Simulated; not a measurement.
**Decaying states in the gap of SrYSbPbO6**

Aim: relax a made-up compound, SrYSbPbO6, and see how good a tunnel barrier it would be. It is built by putting Sr for part of the Pb in the YSbPb2O6 structure of space group C2/m, with the volume rescaled by atomic radii. The parent structure comes from the Materials Project.

Method: r2SCAN DFT, plane waves, PAW files, in the first sound run; inputs show where later runs differ.

The structure was built from a prototype and need not be the compound's stable phase.

### Step 1. Set-up

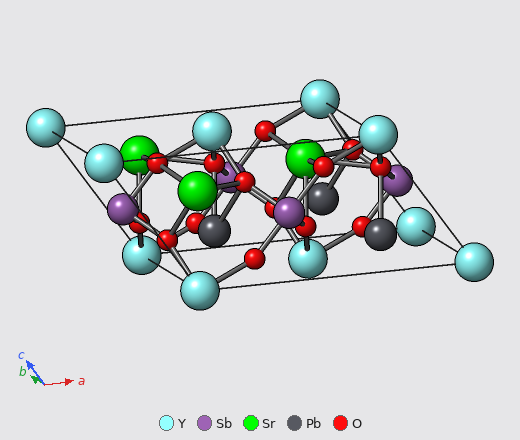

Start, viewed from a free direction; yttrium teal, antimony purple, strontium green, lead dark grey, oxygen red. This picture shows the conventional cell, with its axes. Bonds to atoms that aren't drawn are left out. Some periodic images of atoms are drawn too.

### Step 2. Relaxing the new crystal

The substituted atoms don't fit the parent's cell, so cell and atoms relax together. A small smearing keeps the run stable in case the gap closes on the way.

input.yaml reads:

```yaml
crystal:
  lattice:
    - [5.2617622351, -3.0563165113, 0.0]
    - [5.2617622351, 3.0563165113, 0.0]
    - [-3.5731978031, 0.0, 5.079548735]
  atoms:
    - { symbol: "Y", position: [0.0, 0.0, 0.0] }
    - { symbol: Sb, position: [0.5, 0.5, 0.5] }
    - { symbol: Sr, position: [0.245975, 0.245975, 0.72718] }
    - { symbol: Pb, position: [0.754025, 0.754025, 0.27282] }
    - { symbol: O, position: [0.693987, 0.213358, 0.685063] }
    - { symbol: O, position: [0.213358, 0.693987, 0.685063] }
    - { symbol: O, position: [0.306013, 0.786642, 0.314937] }
    - { symbol: O, position: [0.786642, 0.306013, 0.314937] }
    - { symbol: O, position: [0.733933, 0.733933, 0.808939] }
    - { symbol: O, position: [0.266067, 0.266067, 0.191061] }
kpoints:
  mp_grid: { grid: [4, 4, 4] }
scf:
  occupations: { method: gaussian, width: 0.03 }
hamiltonian:
  xc: r2scan
output:
  forces: true
  stress: true
relax:
  f_tol: 0.02
  max_steps: 60
  cell: {}
```

Run with:

```bash
$ dft run input.yaml --threads 2 --pin off --max-ram 4096MiB --backend cpu --events-out ev --progress --plain --runs-dir out
```

Numbers of over 12 decimals in the logs are rounded to 6 here.

Output:

```text
Engine: dft, aarch64-unknown-linux-gnu
Pseudopotentials: kind: paw
Pseudopotential: Y, paw, valence charge 11, recommended cutoff 500 eV (meta_gga), Y.paw
Pseudopotential: Sb, paw, valence charge 15, recommended cutoff 500 eV (meta_gga), Sb.paw
Pseudopotential: Sr, paw, valence charge 10, recommended cutoff 500 eV (meta_gga), Sr.paw
Pseudopotential: Pb, paw, valence charge 14, recommended cutoff 500 eV (meta_gga), Pb.paw
Pseudopotential: O, paw, valence charge 6, recommended cutoff 500 eV (meta_gga), O.paw
Functional definition: r2SCAN
  parameter k0 = 0.174
  parameter k1 = 0.065
  parameter a1 = 4.9479
  exchange = r2scan_x(k0 = k0, k1 = k1, a1 = a1)
  correlation = r2scan_c
Crystal: 10 atoms, lattice volume = 163.375 Å³
Basis set: ecut = 500 eV, 4139 PW (Γ), exchange–correlation on 180×180×192 points (64 copies of the dense FFT grid, shifted against one another)
Bands: 53, of which v1, the nominal top of the filled ones, is band 43 counted from 1 (42 counted from 0)
Symmetry: 2 space group operations
Space group: Cm (ITA 8), of the structure as read, at distance tolerance 5.5e-5 Å
k-points: 24 of 64 (time reversal used)
Non-local potential: Y, projectors of the file, l = 0: 3, l = 1: 2, l = 2: 2, l = 3: 1
Non-local potential: Sb, projectors of the file, l = 0: 2, l = 1: 2, l = 2: 2, l = 3: 2
Non-local potential: Sr, projectors of the file, l = 0: 3, l = 1: 2, l = 2: 2
Non-local potential: Pb, projectors of the file, l = 0: 2, l = 1: 2, l = 2: 2, l = 3: 2
Non-local potential: O, projectors of the file, l = 0: 2, l = 1: 2, l = 2: 1
PAW form: soft (Blöchl's): semilocal exchange-correlation on the pseudo side does not see the compensation charge
PAW frozen core: Y, regenerated for the run's functional (the file was generated under x = pbe(κ = 0.804, μ = 0.219515), c = pbe(β = 0.066725))
PAW frozen core: Sb, regenerated for the run's functional (the file was generated under x = pbe(κ = 0.804, μ = 0.219515), c = pbe(β = 0.066725))
PAW frozen core: Sr, regenerated for the run's functional (the file was generated under x = pbe(κ = 0.804, μ = 0.219515), c = pbe(β = 0.066725))
PAW frozen core: Pb, regenerated for the run's functional (the file was generated under x = pbe(κ = 0.804, μ = 0.219515), c = pbe(β = 0.066725))
PAW frozen core: O, regenerated for the run's functional (the file was generated under x = pbe(κ = 0.804, μ = 0.219515), c = pbe(β = 0.066725))
PAW one-centre angular grid: Y, 590 points (default); XC on 160 Gauss nodes
PAW one-centre angular grid: Sb, 590 points (default); XC on 160 Gauss nodes
PAW one-centre angular grid: Sr, 302 points (default); XC on 160 Gauss nodes
PAW one-centre angular grid: Pb, 590 points (default); XC on 160 Gauss nodes
PAW one-centre angular grid: O, 302 points (default); XC on 160 Gauss nodes
Initial density: superposition of atomic densities (neutral atoms: chi_scale 0, normalization atom), corrected by the library's trained network
Initial wavefunctions: pseudopotential atomic-orbital guess
Functional: x = r2scan, c = r2scan; τ floored in thin density (d = 2e-4 eV/Å³)
SCF iter   1: F=—  HF=-29254.405775 eV  |F-HF|=—  |Δ(HF+E_count)|=         —  Δρ=9.00e-3  dr2=1.48e-1  dr2_τ=2.88e-1  ethr=1.77e-3  ⟨swp⟩=8.8  Hψ=5981  notcnv=0  defer=23
preconditioner: auto → Resta (q_TF=auto, 2.452 Å⁻¹)  ε∞=3.5  [insulator: Δε(μ)=3.198 eV  Ē_g=15.485 eV  σ=0.030 eV  W_gap=1.00  n_scr=50 (ndim 8)  ℏωp=24.7 eV  f_vac=0.005  D(μ)=0.00/eV (n_scr^D=0)  ε∞_Penn≈3.5]
SCF iter   2: F=—  HF=-29254.556662 eV  |F-HF|=—  |Δ(HF+E_count)|=   1.51e-1  Δρ=5.03e-3  dr2=2.04e-2  dr2_τ=4.34e-3  ethr=1.72e-4  ⟨swp⟩=2.4  Hψ=2424  notcnv=0  defer=83
SCF iter   3: F=—  HF=-29254.554586 eV  |F-HF|=—  |Δ(HF+E_count)|=   2.08e-3  Δρ=1.76e-3  dr2=4.53e-3  dr2_τ=3.29e-4  ethr=2.37e-5  ⟨swp⟩=3.0  Hψ=2210  notcnv=0  defer=35
automatic band count: iteration 3 solves 51 bands in place of 53: the levels show a gap, and the empty bands left out lie too high to hold charge; the band table lists the bands solved (type scf.n_extra_bands for more)
SCF iter   4: F=—  HF=-29254.553964 eV  |F-HF|=—  |Δ(HF+E_count)|=   6.22e-4  Δρ=4.08e-4  dr2=1.99e-4  dr2_τ=2.66e-5  ethr=5.27e-6  ⟨swp⟩=2.0  Hψ=1646  notcnv=0  defer=35
SCF iter   5: F=—  HF=-29254.554003 eV  |F-HF|=—  |Δ(HF+E_count)|=   3.87e-5  Δρ=2.32e-4  dr2=8.06e-5  dr2_τ=1.11e-5  ethr=2.32e-7  ⟨swp⟩=2.0  Hψ=1917  notcnv=0  defer=35
SCF iter   6: F=—  HF=-29254.553941 eV  |F-HF|=—  |Δ(HF+E_count)|=   6.13e-5  Δρ=6.28e-5  dr2=6.73e-6  dr2_τ=6.39e-7  ethr=9.37e-8  ⟨swp⟩=2.0  Hψ=1913  notcnv=0  defer=35
SCF iter   7: F=—  HF=-29254.553942 eV  |F-HF|=—  |Δ(HF+E_count)|=   4.25e-7  Δρ=1.55e-5  dr2=5.02e-7  dr2_τ=3.49e-8  ethr=7.83e-9  ⟨swp⟩=2.0  Hψ=1955  notcnv=0  defer=35
SCF iter   8: F=-29254.553942 eV  HF=-29254.553942 eV  |F-HF|=6.54e-9  |Δ(HF+E_count)|=   5.80e-8  Δρ=3.48e-6  dr2=2.67e-8  dr2_τ=1.50e-9  ethr=1.16e-10  ⟨swp⟩=5.0  Hψ=4733  notcnv=0
SCF 1 converged in 8 iterations: F = -29254.553942 eV  dr2 = 2.67e-8
  greatest PAW one-centre occupation: 0.996 electrons in one spin orbital (limit 2), on the Y atom at site 0 (counted from 0), in its partial waves of l = 0
relax step   1: F+E_penalty+E_count = -29254.55394187 eV  Δ(F+E_penalty+E_count) = +0.000e0 eV  max|allowed force component| = 4.804e-1 eV/Å  Δτ_max = 0.0000 Å  P = -15.567 GPa  Ω = 163.375 Å³  (8 SCF iters, dr2 threshold 1.00e-7 eV, accepted)
Crystal: 10 atoms, lattice volume = 142.478 Å³
Basis set: ecut = 500 eV, 3623 PW (Γ), exchange–correlation on 180×180×192 points (64 copies of the dense FFT grid, shifted against one another)
Initial density: handed on by an earlier stage of this run
Initial wavefunctions: those handed on with the density
iter 1 solved again at ethr=4.07e-4 eV; its pass at ethr=3.10e-3 eV (dr2=3.50e-1 eV) is discarded
SCF iter   1: F=—  HF=-29255.146298 eV  |F-HF|=—  |Δ(HF+E_count)|=         —  Δρ=1.30e-2  dr2=3.47e-1  dr2_τ=1.16e0  ethr=4.07e-4  ⟨swp⟩=1.7  Hψ=6763  notcnv=0
automatic band count: iteration 1 solves 50 bands in place of 53: the levels show a gap, and the empty bands left out lie too high to hold charge; the band table lists the bands solved (type scf.n_extra_bands for more)
preconditioner: auto → Resta (q_TF=auto, 2.508 Å⁻¹)  ε∞=3.9  [insulator: Δε(μ)=3.738 eV  Ē_g=15.499 eV  σ=0.030 eV  W_gap=1.00  n_scr=32 (ndim 8)  ℏωp=26.4 eV  f_vac=0.000  D(μ)=0.00/eV (n_scr^D=0)  ε∞_Penn≈3.9]
SCF iter   2: F=—  HF=-29255.735304 eV  |F-HF|=—  |Δ(HF+E_count)|=   5.89e-1  Δρ=6.71e-3  dr2=1.02e-1  dr2_τ=2.92e-3  ethr=4.03e-4  ⟨swp⟩=3.0  Hψ=2569  notcnv=0
[...]
SCF iter   5: F=—  HF=-29255.748349 eV  |F-HF|=—  |Δ(HF+E_count)|=   3.28e-5  Δρ=1.31e-4  dr2=1.94e-5  dr2_τ=2.34e-6  ethr=1.56e-7  ⟨swp⟩=2.0  Hψ=1848  notcnv=0
SCF iter   6: F=—  HF=-29255.748355 eV  |F-HF|=—  |Δ(HF+E_count)|=   5.43e-6  Δρ=4.95e-5  dr2=2.52e-6  dr2_τ=4.15e-7  ethr=2.26e-8  ⟨swp⟩=2.0  Hψ=2208  notcnv=0
SCF iter   7: F=-29255.748355 eV  HF=-29255.748355 eV  |F-HF|=2.56e-8  |Δ(HF+E_count)|=   5.38e-8  Δρ=1.39e-5  dr2=1.81e-7  dr2_τ=2.47e-8  ethr=1.16e-9  ⟨swp⟩=5.0  Hψ=4776  notcnv=0
SCF 3 converged in 7 iterations: F = -29255.748355 eV  dr2 = 1.81e-7
relax step   3: F+E_penalty+E_count = -29255.74835468 eV  Δ(F+E_penalty+E_count) = -2.777e-2 eV  max|allowed force component| = 1.723e-1 eV/Å  Δτ_max = 0.0732 Å  P = +0.397 GPa  Ω = 141.638 Å³  energy of the carried Pulay correction = +7.412e-3 eV  (7 SCF iters, dr2 threshold 1.00e-6 eV, accepted)
[...]
relax step   4: F+E_penalty+E_count = -29255.75473596 eV  Δ(F+E_penalty+E_count) = -6.381e-3 eV  max|allowed force component| = 1.341e-1 eV/Å  Δτ_max = 0.0385 Å  P = +0.117 GPa  Ω = 142.145 Å³  energy of the carried Pulay correction = +7.227e-3 eV  (6 SCF iters, dr2 threshold 1.00e-6 eV, accepted)
[...]
relax step   5: F+E_penalty+E_count = -29255.75937648 eV  Δ(F+E_penalty+E_count) = -4.641e-3 eV  max|allowed force component| = 7.016e-2 eV/Å  Δτ_max = 0.0201 Å  P = +0.004 GPa  Ω = 142.172 Å³  energy of the carried Pulay correction = +7.217e-3 eV  (6 SCF iters, dr2 threshold 1.00e-6 eV, accepted)
[...]
relax step   6: F+E_penalty+E_count = -29255.75961370 eV  Δ(F+E_penalty+E_count) = -2.372e-4 eV  max|allowed force component| = 1.217e-2 eV/Å  Δτ_max = 0.0047 Å  P = +0.019 GPa  Ω = 142.167 Å³  energy of the carried Pulay correction = +7.219e-3 eV  (5 SCF iters, dr2 threshold 3.08e-7 eV, accepted)
[...]
relax step   7: F+E_penalty+E_count = -29255.75962606 eV  Δ(F+E_penalty+E_count) = -1.236e-5 eV  max|allowed force component| = 3.106e-3 eV/Å  Δτ_max = 0.0022 Å  P = -0.003 GPa  Ω = 142.197 Å³  energy of the carried Pulay correction = +7.209e-3 eV  (6 SCF iters, dr2 threshold 7.85e-9 eV, accepted)
[...]
relax step   8: F+E_penalty+E_count = -29255.74975001 eV  Δ(F+E_penalty+E_count) = +9.876e-3 eV  max|allowed force component| = 3.020e-3 eV/Å  Δτ_max = 0.0000 Å  P = +0.041 GPa  Ω = 142.197 Å³  stress off target by 6.33e-2 GPa  SCF on the basis re-selected at this cell (its energy is not comparable with the rows above)  (7 SCF iters)
[...]
relax step   9: F+E_penalty+E_count = -29255.74974402 eV  Δ(F+E_penalty+E_count) = +5.991e-6 eV  max|allowed force component| = 5.370e-4 eV/Å  Δτ_max = 0.0005 Å  P = +0.002 GPa  Ω = 142.232 Å³  energy of the carried Pulay correction = -1.540e-5 eV  (5 SCF iters, dr2 threshold 1.00e-8 eV, accepted)
iter 1 solved again at ethr=3.10e-7 eV; its pass at ethr=3.10e-3 eV (dr2=2.67e-4 eV) is discarded
SCF iter   1: F=—  HF=-29255.749621 eV  |F-HF|=—  |Δ(HF+E_count)|=         —  Δρ=2.00e-5  dr2=1.44e-8  dr2_τ=1.12e-9  ethr=3.10e-7  ⟨swp⟩=4.0  Hψ=10028  notcnv=0
eigensolver tolerance schedule: the retry pair's looser diagonalisation over-reported the residual by 18495.22 of it (diagonalisation noise at an unbounded share of the residual, at the tolerance the schedule requests for it); recorded, not acted on — ethr = c·dr2/N_el stays at c = 1.0e-1
preconditioner: auto → Resta (q_TF=auto, 2.509 Å⁻¹)  ε∞=3.7  [insulator: Δε(μ)=3.983 eV  Ē_g=16.187 eV  σ=0.030 eV  W_gap=1.00  n_scr=32 (ndim 8)  ℏωp=26.4 eV  f_vac=0.002  D(μ)=0.00/eV (n_scr^D=0)  ε∞_Penn≈3.7]
SCF iter   2: F=—  HF=-29255.749758 eV  |F-HF|=—  |Δ(HF+E_count)|=   1.37e-4  Δρ=1.01e-5  dr2=4.04e-9  dr2_τ=6.77e-8  ethr=1.68e-11  ⟨swp⟩=4.1  Hψ=4050  notcnv=0
SCF iter   3: F=—  HF=-29255.749759 eV  |F-HF|=—  |Δ(HF+E_count)|=   5.72e-7  Δρ=2.28e-6  dr2=7.12e-10  dr2_τ=3.28e-9  ethr=4.70e-12  ⟨swp⟩=2.0  Hψ=2131  notcnv=0
SCF iter   4: F=-29255.749759 eV  HF=-29255.749759 eV  |F-HF|=3.64e-12  |Δ(HF+E_count)|=   2.85e-8  Δρ=2.39e-7  dr2=6.96e-11  dr2_τ=1.92e-11  ethr=1.00e-12  ⟨swp⟩=4.0  Hψ=5645  notcnv=0
SCF 10 converged in 4 iterations: F = -29255.749759 eV  dr2 = 6.96e-11
relax step  10: F+E_penalty+E_count = -29255.74975863 eV  Δ(F+E_penalty+E_count) = -1.461e-5 eV  max|allowed force component| = 5.326e-4 eV/Å  Δτ_max = 0.0000 Å  P = +0.002 GPa  Ω = 142.232 Å³  stress off target by 5.03e-3 GPa  SCF on the basis re-selected at this cell (its energy is not comparable with the rows above)  (4 SCF iters)
basis re-selected at this cell: Δ(F+E_penalty+E_count) = -1.461e-5 eV, ΔP = -0.000 GPa vs the last step (what re-selecting the basis moved, of the pressure what is left beyond the Pulay correction that the steps carried, after the strain that the cell walked since its last selection, with what the two solves' SCF thresholds leave and, on support functions, any second-order correction that the steps lacked; it is no m [...]
SCF converged after 4 iterations
Free energy (F): -29255.749759 eV
Harris-Foulkes:  -29255.749759 eV  (|F-HF|=3.64e-12)
Internal energy: -29255.749759 eV  (E = F + TS)
E sigma→0 (E₀):  -29255.749759 eV
Fermi energy:    11.037412 eV
--- Per-component energies (eV) ---
  E_band       = -348.255049
  E_kinetic    = 2110.533432
  E_local      = -5602.009500  (includes V_loc(G=0)·N_el)
  E_nonlocal   = 1259.269383
  E_hartree    = 2134.261213
  E_xc         = -1114.342468
  E_vxc        = -1290.292330  (∫ρ·V_xc dr)
  E_paw        = -21559.557753  (= ΣΔE_a)
  E_vpaw       = -1173.951747  (= ΣTr[D̂ρ^β])
  E_aug_tail   = 0.006158  (compensation charges beyond the density's cutoff)
  E_vtau       = 79.666776  (kinetic-family band-sum trace: ∫τ·v_τ [+ j·A + Jᵃ·Aᵃ] dr)
  E_ewald      = -6484.890128
  E_core_change = 0.979904  (= ΣΔE_core)
  E_smearing   = -0.000000  (= −TS)
  E_closure    = -0.000000  (closes the sum)
  Σ components = -29255.749759   (vs F -29255.749759, Δ=0.00e0)
--- Forces (eV/Å), atoms counted from 1 ---
  atom   1  Y     -0.00007532     0.00000000     0.00006165
  atom   2  Sb    -0.00046224    -0.00000000     0.00053225
  atom   3  Sr     0.00014991     0.00000000     0.00022971
  atom   4  Pb     0.00011998    -0.00000000     0.00004377
  atom   5  O     -0.00036802     0.00008671     0.00001255
  atom   6  O     -0.00036802    -0.00008671     0.00001255
  atom   7  O      0.00036289     0.00026302    -0.00014629
  atom   8  O      0.00036289    -0.00026302    -0.00014629
  atom   9  O     -0.00008233     0.00000000    -0.00023250
  atom  10  O      0.00036858     0.00000000    -0.00037120
  max |Σ_I F_I| component: 8.32e-6 eV/Å
--- Stress (GPa, compression-positive) ---
        0.003339       0.000000      -0.001066
        0.000000       0.005029       0.000000
       -0.001065       0.000000      -0.001553
  P = ⅓ Tr σ = 0.0023 GPa (0.023 kbar)
--- Relaxed structure (8 steps of the walk, 8 accepted, 2 SCFs on fresh bases) ---
  F+E_penalty+E_count = -29255.74975863 eV   max|allowed force component| = 5.326e-4 eV/Å   (the final SCF, on the basis selected at the relaxed cell)
  cell:  # Å, volume = 142.2322 Å³
    - [5.017390, -2.922295, 0.00804979]
    - [5.017390, 2.922295, 0.00804979]
    - [-3.399477, 1.2775887863593167e-17, 4.844817]
  atoms:
    - { symbol: Y, position: [0.000866499, 0.000866499, 0.00326194] }
    - { symbol: Sb, position: [0.499115, 0.499115, 0.498354] }
    - { symbol: Sr, position: [0.246443, 0.246443, 0.737873] }
    - { symbol: Pb, position: [0.753863, 0.753863, 0.281587] }
    - { symbol: O, position: [0.692665, 0.213187, 0.684161] }
    - { symbol: O, position: [0.213187, 0.692665, 0.684161] }
    - { symbol: O, position: [0.308451, 0.785052, 0.312562] }
    - { symbol: O, position: [0.785052, 0.308451, 0.312562] }
    - { symbol: O, position: [0.733692, 0.733692, 0.803120] }
    - { symbol: O, position: [0.266666, 0.266666, 0.182358] }
```

Run time: 3 min. Hardware: 2 threads of Arm Neoverse V1, shared host; peak memory 0.93 GiB.

Relaxation path:

| step | energy less that of the first step (eV) | largest force component (eV/Å) | pressure (GPa) | volume (Å³) |
| --- | --- | --- | --- | --- |
| 1 | 0.0000 | 0.4804 | -15.57 | 163.37 |
| 2 | -1.1666 | 0.4727 | -0.67 | 142.48 |
| 3 | -1.1944 | 0.1723 | 0.40 | 141.64 |
| 4 | -1.2008 | 0.1341 | 0.12 | 142.14 |
| 5 | -1.2054 | 0.0702 | 0.00 | 142.17 |
| 6 | -1.2057 | 0.0122 | 0.02 | 142.17 |
| 7 | -1.2057 | 0.0031 | 0.00 | 142.20 |
| 8* | -1.1958 | 0.0030 | 0.04 | 142.20 |
| 9 | -1.1958 | 0.0005 | 0.00 | 142.23 |
| 10* | -1.1958 | 0.0005 | 0.00 | 142.23 |

Relaxation steps marked * repeat the geometry before them on a plane-wave basis chosen anew for their cell, so energy and pressure can jump there.

The run keeps the 2 symmetry operations that it works with, so distortions that break them were not tested.

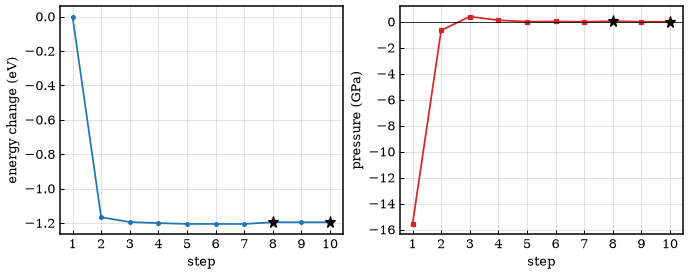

Energy and pressure along the relaxation. Stars mark steps on a basis chosen anew.

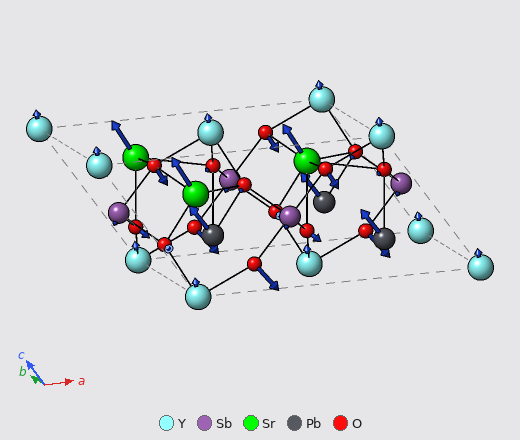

Displacements in the relaxation, exaggerated, measured against the changing cell; the longest in the cell stands for 0.06 Å. Bonds to atoms that aren't drawn are left out. Some periodic images of atoms are drawn too.

| cell as run | before | after | change |
| --- | --- | --- | --- |
| a (Å) | 6.085 | 5.806 | -4.6 % |
| b (Å) | 6.085 | 5.806 | -4.6 % |
| c (Å) | 6.210 | 5.919 | -4.7 % |
| α (°) | 119.84 | 119.68 | -0.1 % |
| β (°) | 119.84 | 119.68 | -0.1 % |
| γ (°) | 60.30 | 60.44 | +0.2 % |
| volume (Å³/atom) | 16.34 | 14.22 | -12.9 % |

The atoms that moved most (Å, as changes of fractional coordinates times the final cell):

| atom | dx | dy | dz | length |
| --- | --- | --- | --- | --- |
| Sr3 | -0.032 | 0.000 | 0.052 | 0.061 |
| O10 | 0.036 | 0.000 | -0.042 | 0.055 |
| Pb4 | -0.031 | 0.000 | 0.042 | 0.053 |
| O9 | 0.017 | 0.000 | -0.028 | 0.033 |
| O8 | 0.012 | 0.012 | -0.011 | 0.021 |
| O7 | 0.012 | -0.012 | -0.011 | 0.021 |
| Y1 | -0.002 | 0.000 | 0.016 | 0.016 |
| Sb2 | -0.003 | 0.000 | -0.008 | 0.009 |

This step gave:

```
free energy  : -29255.7498 eV
Fermi energy : 11.04 eV
pressure     : 0.002272 GPa
```

The largest force component on a free atom ends at 5.3e-4 eV/Å.

(Part 1 of 3 ends here.)

[Logs are printed without paths, hosts, clocks, repeated set-up lines and the standing remarks that a program may print on its own settings, such as how far it seeks lower states.]

[Hosts, paths, dates, database ids (printed as entryN), source tags and the programs' standing remarks are cut or masked in the printed files.]
